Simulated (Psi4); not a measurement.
# One shape, several levels: HSe (SMILES [SeH])

We compute a comparison of 3 runs (UPBE0/def2-TZVP, UDSD-PBEP86/pcSseg-2) of HSe. 

Program for the calculation: Psi4 1.11.

1 further run of the same task is left out (set aside as unsound or not needed).

### Step 1. The structure to begin with

The species is HSe (2 atoms), meant as a doublet with charge 0. As SMILES, `[SeH]`. The coordinates come from a PBE0-D4/def2-TZVP relaxation.

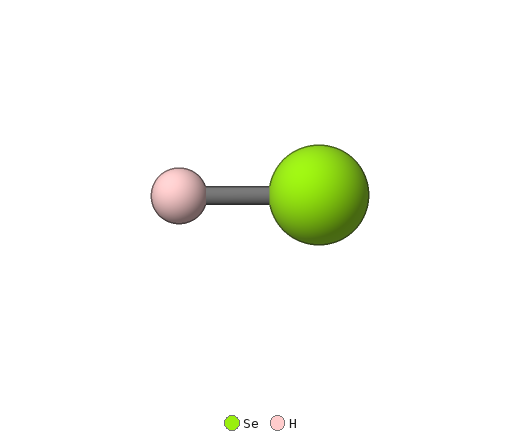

Viewed from a chosen angle; selenium green, hydrogen pink.

### Step 2. The energy at UPBE0/def2-TZVP (run 1)

Input file hse.json:

```json
{
  "schema_name": "qcschema_input",
  "schema_version": 1,
  "molecule": {
    "schema_name": "qcschema_molecule",
    "schema_version": 2,
    "symbols": ["Se", "H"],
    "geometry": [-1.18051191, 0.42651119, -0.59696448, 1.18051191, -0.42651119, 0.59696448],
    "molecular_charge": 0,
    "molecular_multiplicity": 2,
    "fix_symmetry": "c1",
    "fix_com": true,
    "fix_orientation": true
  },
  "driver": "energy",
  "model": {
    "method": "pbe0",
    "basis": "def2-TZVP"
  },
  "keywords": {
    "reference": "uks",
    "puream": true,
    "e_convergence": 1e-09,
    "d_convergence": 1e-08,
    "scf_type": "pk",
    "dft_radial_points": 99,
    "dft_spherical_points": 590,
    "maxiter": 200
  }
}
```

Run with:

```bash
$ psi4 --qcschema hse.json -n 1 --memory 1600MB
```

stdout:

```text
[...]
  Running in c1 symmetry.
[...]
  Nuclear repulsion =   12.230890804172024
[...]
  Multiplicity = 2
[...]
  Nalpha       = 18
  Nbeta        = 17
[...]
    Number of basis functions: 54
[...]
   @UKS iter   1: -2401.15794259037420   -1.98604e+00   3.79678e-02 DIIS/ADIIS
[...]
   @UKS iter  11: -2401.82885295713822   -4.54747e-13   1.97095e-09 DIIS
[...]
   @S^2 Observed:                7.539500974E-01
[...]
    Orbital Energies [Eh]
    ---------------------
    Alpha Occupied:
       1A   -454.300721     2A    -58.245660     3A    -52.259021
       4A    -52.255629     5A    -52.252694     6A     -7.915278
       7A     -5.846723     8A     -5.838377     9A     -5.828233
      10A     -2.170542    11A     -2.169482    12A     -2.161052
      13A     -2.155493    14A     -2.154298    15A     -0.728038
      16A     -0.405353    17A     -0.315952    18A     -0.270205
    Alpha Virtual:
      19A      0.007684    20A      0.162664    21A      0.210027
      22A      0.222535    23A      0.224625    24A      0.230716
      25A      0.245521    26A      0.249766    27A      0.253498
[...]
  @UKS Final Energy: -2401.82885295713822
   => Energetics <=
    Nuclear Repulsion Energy =             12.2308908041720237
    One-Electron Energy =               -3368.0686358836437648
    Two-Electron Energy =                1019.7758510513557439
    DFT Exchange-Correlation Energy =     -65.7669589290221666
    Empirical Dispersion Energy =           0.0000000000000000
    VV10 Nonlocal Energy =                  0.0000000000000000
    Total Energy =                      -2401.8288529571382242
[...]
 Multipole Moments:
 ------------------------------------------------------------------------------------
     Multipole            Electronic (a.u.)      Nuclear  (a.u.)        Total (a.u.)
 ------------------------------------------------------------------------------------
 L = 1.  Multiply by 2.5417464519 to convert [e a0] to [Debye]
 Dipole X            :         39.1560838          -38.9568930            0.1991907
 Dipole Y            :        -14.1468356           14.0748693           -0.0719663
 Dipole Z            :         19.8005552          -19.6998278            0.1007273
 Magnitude           :                                                    0.2345252
[...]
```

The result, in JSON:

```text
{
 "driver": "energy",
 "model": {
  "method": "pbe0",
  "basis": "def2-TZVP"
 },
 "success": true,
 "return_result": -2401.828852957138,
 "properties": {
  "calcinfo_nbasis": 54,
  "calcinfo_nmo": 54,
  "calcinfo_nalpha": 18,
  "calcinfo_nbeta": 17,
  "calcinfo_natom": 2,
  "nuclear_repulsion_energy": 12.230890804172024,
  "return_energy": -2401.828852957138,
  "scf_one_electron_energy": -3368.0686358836438,
  "scf_two_electron_energy": 1019.7758510513557,
  "scf_xc_energy": -65.76695892902217,
  "scf_dipole_moment": [0.19919073579961832, -0.07196630286493289, 0.10072731402501134],
  "scf_total_energy": -2401.828852957138,
  "scf_iterations": 11
 }
}
```

Run time: 4.8 s. Hardware: 1 thread of Intel Xeon Platinum 8488C (Sapphire Rapids), shared host; peak memory 0.42 GiB.

### Step 3. The energy at UDSD-PBEP86/pcSseg-2 (ZORA, density fitting, density fitting for correlation) (run 2)

Input file job.py:

```python
import psi4

psi4.set_memory(1600000000)
psi4.set_num_threads(1)
psi4.core.set_output_file('psi4.out', False)

mol = psi4.geometry("""
0 2
Se
H 1 1.471031
""")

psi4.set_options({
    'basis': 'pcSseg-2',
    'reference': 'uks',
    'scf_type': 'df',
    'freeze_core': True,
    'relativistic': 'zora',
})

e = psi4.energy('dsd-pbep86', molecule=mol)
print('E =', round(e, 9))
for k, v in sorted(psi4.core.scalar_variables().items()):
    print(f'{k:45s} {v:18.10f}')
```

Run with:

```bash
$ python job.py
```

psi4.out:

```text
[...]
  Running in c2v symmetry.
[...]
  Nuclear repulsion =   12.230894632934316
[...]
  Multiplicity = 2
[...]
  Nalpha       = 18
  Nbeta        = 17
[...]
    Number of basis functions: 77
[...]
   @DF-UKS iter   1: -2440.71404561605277   -2.63895e+00   7.17538e-02 DIIS/ADIIS
[...]
   @DF-UKS iter  10: -2441.59672245820730   -6.23322e-09   2.61975e-07 DIIS
[...]
   @S^2 Observed:                7.572671270E-01
[...]
    Orbital Energies [Eh]
    ---------------------
    Alpha Occupied:
       1A1  -471.963457     2A1   -61.404116     1B2   -54.100777
       3A1   -54.096307     1B1   -54.094408     4A1    -8.792355
       2B2    -6.428817     5A1    -6.417464     2B1    -6.409641
       6A1    -2.418228     3B2    -2.416762     1A2    -2.408612
       3B1    -2.402726     7A1    -2.401831     8A1    -0.878967
       9A1    -0.481484     4B2    -0.393036     4B1    -0.338228
    Alpha Virtual:
      10A1     0.061087    11A1     0.175730     5B2     0.237051
       5B1     0.257818    12A1     0.266128     6B2     0.347522
       6B1     0.375753     2A2     0.377988    13A1     0.379052
[...]
  @DF-UKS Final Energy: -2441.59672245820730
   => Energetics <=
    Nuclear Repulsion Energy =             12.2308946329343158
    One-Electron Energy =               -3415.0618911433748508
    Two-Electron Energy =                 986.1657296680076570
    DFT Exchange-Correlation Energy =     -24.9314556157747269
    Empirical Dispersion Energy =           0.0000000000000000
    VV10 Nonlocal Energy =                  0.0000000000000000
    Total Energy =                      -2441.5967224582072959
[...]
 Multipole Moments:
 ------------------------------------------------------------------------------------
     Multipole            Electronic (a.u.)      Nuclear  (a.u.)        Total (a.u.)
 ------------------------------------------------------------------------------------
 L = 1.  Multiply by 2.5417464519 to convert [e a0] to [Debye]
 Dipole X            :          0.0000000            0.0000000            0.0000000
 Dipole Y            :          0.0000000            0.0000000            0.0000000
 Dipole Z            :         -1.3226612            1.5681469            0.2454857
 Magnitude           :                                                    0.2454857
[...]
```

The script printed:

```text
E = -2441.757927212
CURRENT ENERGY                                  -2441.7579272117
CURRENT REFERENCE ENERGY                        -2441.5967224582
DD SOLVATION ENERGY                                 0.0000000000
DFT FUNCTIONAL TOTAL ENERGY                     -2441.5967224582
DFT TOTAL ENERGY                                -2441.7579272117
DFT VV10 ENERGY                                     0.0000000000
DFT XC ENERGY                                     -24.9314556158
DOUBLE-HYBRID CORRECTION ENERGY                    -0.1612047535
DSD-PBEP86 DOUBLE-HYBRID CORRECTION ENERGY         -0.1612047535
DSD-PBEP86 TOTAL ENERGY                         -2441.7579272117
GRID ELECTRONS ALPHA                               17.9999999935
GRID ELECTRONS BETA                                16.9999999956
GRID ELECTRONS TOTAL                               34.9999999890
NUCLEAR REPULSION ENERGY                           12.2308946329
ONE-ELECTRON ENERGY                             -3415.0618911434
PCM POLARIZATION ENERGY                             0.0000000000
PE ENERGY                                           0.0000000000
SCF ITERATION ENERGY                            -2441.5967224582
SCF ITERATIONS                                     10.0000000000
SCF TOTAL ENERGY                                -2441.5967224582
TWO-ELECTRON ENERGY                               986.1657296680
XC GRID RADIAL POINTS                              75.0000000000
XC GRID SPHERICAL POINTS                          302.0000000000
XC GRID TOTAL POINTS                            43022.0000000000
```

Wall time 5.7 s (1 thread of Intel Xeon Platinum 8488C (Sapphire Rapids), shared host); peak memory 0.34 GiB.

### Step 4. The energy at UDSD-PBEP86/pcSseg-2 (density fitting, density fitting for correlation) (run 3)

Input file job.dat:

```
memory 1.6 GB

molecule molecule1 {
  0 2
  Se
  H 1 r2

  r2 = 1.471031
}

set basis pcSseg-2
set reference uks
set scf_type df
set freeze_core true

energy("dsd-pbep86")
```

Run with:

```bash
$ psi4 -i job.dat -o job.out -n 1
```

job.out:

```text
[...]
  Running in c2v symmetry.
[...]
  Nuclear repulsion =   12.230894632934316
[...]
  Multiplicity = 2
[...]
  Nalpha       = 18
  Nbeta        = 17
[...]
    Number of basis functions: 77
[...]
   @DF-UKS iter   1: -2400.44672286026298   -2.33957e+00   6.35639e-02 ADIIS/DIIS
[...]
   @DF-UKS iter   9: -2401.18200797422651   -1.57838e-08   6.03101e-07 DIIS
[...]
   @S^2 Observed:                7.577153348E-01
[...]
    Orbital Energies [Eh]
    ---------------------
    Alpha Occupied:
       1A1  -458.389982     2A1   -59.723310     1B2   -53.480156
       3A1   -53.475653     1B1   -53.473799     4A1    -8.547906
       2B2    -6.360962     5A1    -6.349409     2B1    -6.341776
       6A1    -2.471548     3B2    -2.470071     1A2    -2.462196
       3B1    -2.456197     7A1    -2.455378     8A1    -0.861846
       9A1    -0.481118     4B2    -0.393655     4B1    -0.338760
    Alpha Virtual:
      10A1     0.062975    11A1     0.173503     5B2     0.237618
       5B1     0.258470    12A1     0.267210     6B2     0.342601
       6B1     0.371068     2A2     0.372745    13A1     0.373973
[...]
  @DF-UKS Final Energy: -2401.18200797422651
   => Energetics <=
    Nuclear Repulsion Energy =             12.2308946329343158
    One-Electron Energy =               -3368.9646119132403328
    Two-Electron Energy =                 980.3311418103461392
    DFT Exchange-Correlation Energy =     -24.7794325042670636
    Empirical Dispersion Energy =           0.0000000000000000
    VV10 Nonlocal Energy =                  0.0000000000000000
    Total Energy =                      -2401.1820079742265079
[...]
 Multipole Moments:
 ------------------------------------------------------------------------------------
     Multipole            Electronic (a.u.)      Nuclear  (a.u.)        Total (a.u.)
 ------------------------------------------------------------------------------------
 L = 1.  Multiply by 2.5417464519 to convert [e a0] to [Debye]
 Dipole X            :          0.0000000            0.0000000            0.0000000
 Dipole Y            :          0.0000000            0.0000000            0.0000000
 Dipole Z            :         -1.3021390            1.5681469            0.2660080
 Magnitude           :                                                    0.2660080
[...]
```

Run time: 2.8 s. Hardware: 1 thread of Intel Xeon Platinum 8488C (Sapphire Rapids), shared host; peak memory 0.33 GiB.

### Step 5. Overview of the runs

```
run                                                                          level  integrals  integral approximation   energy (Eh)  HOMO energy (eV)  LUMO energy (eV)   ⟨S²⟩  wall time
  1                                                                UPBE0/def2-TZVP         pk                    none  -2401.828853             -6.98             -4.40  0.754      4.8 s
  2  UDSD-PBEP86/pcSseg-2 (ZORA, density fitting, density fitting for correlation)         df       program's default  -2441.757927             -8.73             -1.85  0.757      5.7 s
  3        UDSD-PBEP86/pcSseg-2 (density fitting, density fitting for correlation)         df       program's default  -2401.341151             -8.75             -1.88  0.758      2.8 s
```

### Step 6. Results

| quantity | value |
| --- | --- |
| run 3: total energy | -2401.34115 Eh |
| run 3: HOMO energy (SCF part's orbitals) (highest over α and β) | -8.75 eV |
| run 3: LUMO energy (SCF part's orbitals) (lowest over α and β) | -1.88 eV |
| run 3: ⟨S²⟩ | 0.758 |

**Reading.** Totals of different functionals can't be ranked against each other. Some runs of one species differ in core potentials or relativity; totals across that change don't compare. All runs together took 13 s, the longest 5.7 s.
